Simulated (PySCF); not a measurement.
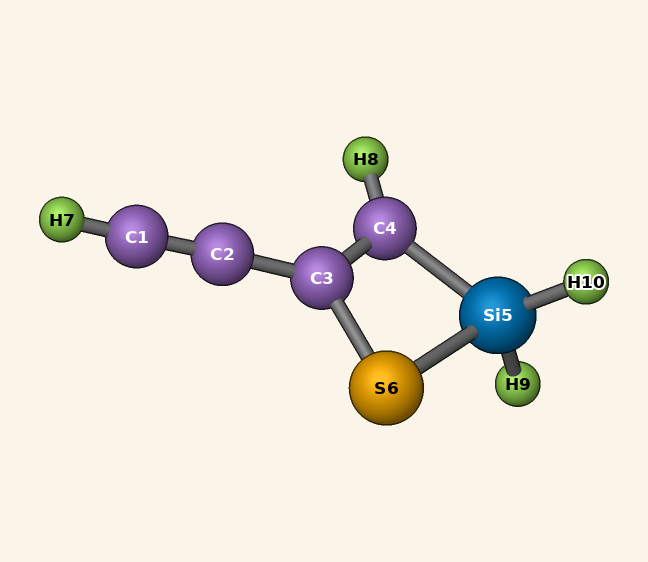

The questions are on isotropic NMR shieldings of the H atoms. Computed geometry: GFN2-xTB optimisation. No frequency run is at hand to confirm it as a minimum. Method: GIAO PBE0/pcSseg-1 NMR shielding, non-relativistic, gas phase (PySCF 2.14.0).

Give the isotropic NMR shieldings of the H atoms atom by atom.

```csv
atom,σ (ppm)
H7,28.51
H8,25.96
H9,26.46
H10,26.46
```

The geometry is semi-empirical. Around Si such bond lengths and angles can be off by a tenth of an ångström or more and by several degrees, and values that hang on the shape move with them.

The PBE0/pcSseg-1 NMR shielding run behind this (10 atoms in its input) took 33 s on one thread of Arm Neoverse N1, with a peak memory of 0.67 GiB. The host was shared, so the time is rough.
